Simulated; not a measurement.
# Calculations on CH6OSi

### Relaxation

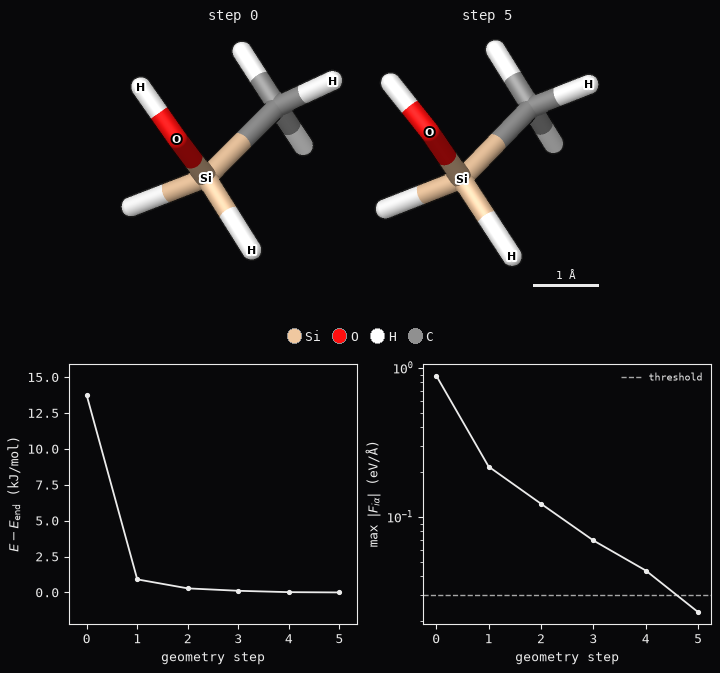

First and last geometry of a relaxation of CH₆OSi, with the history of the run. Style: stick. Shown from a free direction.

The run was meant to prepare an end point of a later path (reaction) calculation, from a guessed geometry; whether the relaxed structure still is that end point isn't judged here.

Method: RKS PBE-D4/6-31G* in the program. Set-up: no spin polarisation; force threshold 0.03 eV/Å; at most 50 steps.

Read the history and describe the run.

It converged. An H atom moves most after the best rigid fit: 0.19 Å. Largest moves by element: H 0.19 Å, O 0.11 Å, Si 0.06 Å, C 0.04 Å. Some distances before and after: H–Si 1.461 → 1.497 Å, O–Si 1.672 → 1.685 Å. Bond angles that change, for instance: O–Si–H 91.3° → 104.2°, H–Si–C 114.2° → 110.3°, H–Si–H 112.5° → 109.0°. After 5 geometry steps the energy has fallen by 13.7 kJ/mol. Largest force component: 0.89 eV/Å at the start, 0.023 eV/Å at the end. Cost: 9.9 s on 1 thread of Arm Neoverse V2 (shared host), peak memory 0.12 GiB.

### Relaxation

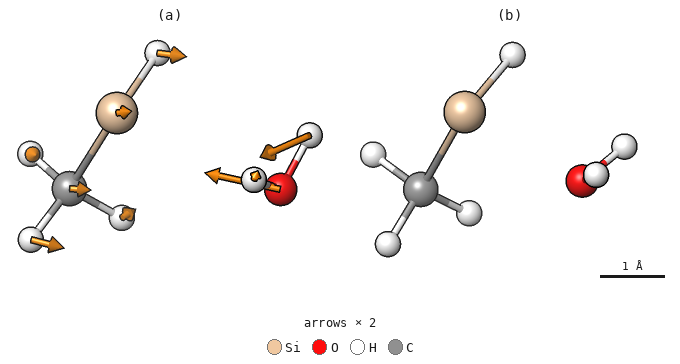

The structure of CH₆OSi before (left) and after (right) a relaxation, at one scale. The orange arrows give the displacements, magnified 2 times.

Style: ball-and-stick. Shown at a tilt.

The run was meant to prepare an end point of a later path (reaction) calculation, from a guessed geometry; whether the relaxed structure still is that end point isn't judged here.

Method: RKS PBE-D4/6-31G* in the program. (no spin polarisation; force threshold 0.03 eV/Å; at most 50 steps)

**Describe what moved and what it gained.**

Over 7 accepted moves (8 points after the start) the energy falls by 0.365 eV. The largest force component goes from 0.84 to 0.017 eV/Å. The line search rejected the trial step at point 7 of the run, counted from 0. The largest move after the best rigid fit is that of the O atom, 0.62 Å. By element the largest moves are O 0.62 Å, H 0.54 Å, C 0.18 Å, Si 0.14 Å. Near-neighbour distances that change, for instance: O–Si 2.860 → 2.155 Å, C–Si 1.914 → 1.933 Å, H–O 0.994 → 0.981 Å, H–Si 1.551 → 1.556 Å. Bond angles that change, for instance: Si–C–H 108.6° → 114.0°, Si–C–H 111.2° → 107.7°, H–O–H 102.7° → 105.4°. The run took 14 s on 1 thread of Arm Neoverse V2, on a shared host, peak memory 0.12 GiB.

Limits of the set-up: the start holds two separate molecules, 2.7 Å apart at their closest, whose relative position is a soft coordinate.

### Path

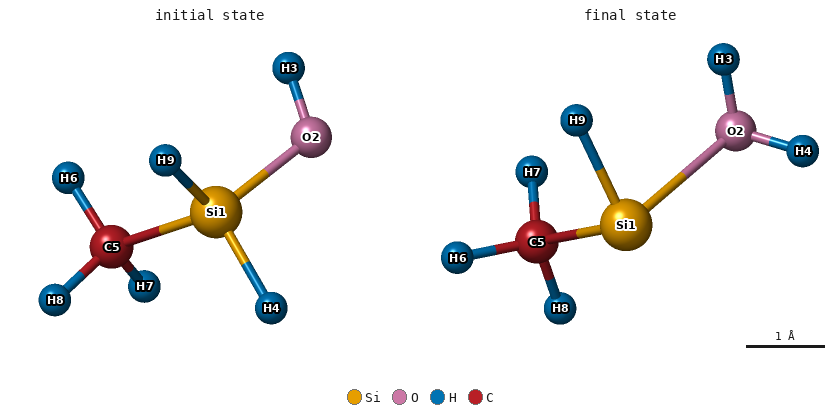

The two relaxed end points of a path for CH6OSi. A ball-and-stick model, seen from a free direction.

Computed with RKS PBE-D4/6-31G* in the program.

Run with 7 movable images; climbing image; force threshold 0.03 eV/Å; iteration limit 60.

Start:
```xyz
9

Si    0.3127    0.0538    0.0451
O     0.4049   -0.0996    1.7206
H    -0.4395   -0.3379    2.1469
H     1.7313    0.2719   -0.3813
C    -0.7687    1.4895   -0.5242
H    -1.8270    1.3532   -0.2420
H    -0.4209    2.4468   -0.1009
H    -0.7284    1.5730   -1.6254
H    -0.2031   -1.2122   -0.5953
```

End:
```xyz
9

Si   -0.0201   -0.2117   -0.7205
O     1.0445    0.2312    1.0996
H     0.6029   -0.3046    1.7927
H     1.9148   -0.1968    0.9545
C    -0.9459    1.4851   -0.7027
H    -1.8871    1.3616   -1.2733
H    -1.2273    1.8316    0.3069
H    -0.3655    2.2795   -1.2013
H    -1.0550   -0.9373    0.1878
```

Q: Predict the minimum-energy path and its barrier.

A: The highest point, image 5, lies 70.1 kcal/mol above the start and 13.4 kcal/mol above the end; the end is at +56.7 kcal/mol relative to the start. A hydrogen atom shifts from one atom to another. Breaking: Si1–H4 (1.50 → 1.67 at the top → 2.56 Å). Forming: O2–H4 (2.51 → 1.28 at the top → 0.98 Å). The band is converged.

Energies of the converged images:

```tsv
image	path (Å)	E (kcal/mol)
0	0.00	0.0
1	1.09	0.2
2	2.18	0.0
3	3.27	0.9
4	4.36	4.7
5	5.45	70.1
6	5.88	60.2
7	6.32	56.8
8	6.75	56.7
```

The geometry at the top of the path:

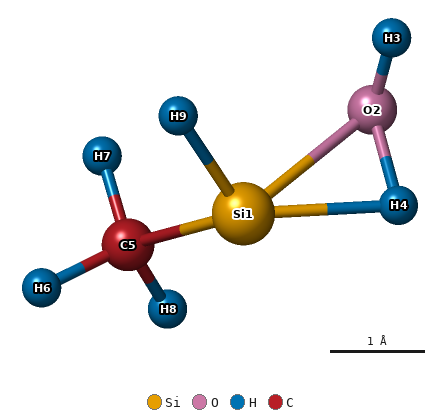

The run took 3.6 min on 1 thread of Arm Neoverse V2, on a shared host, peak memory 0.11 GiB.
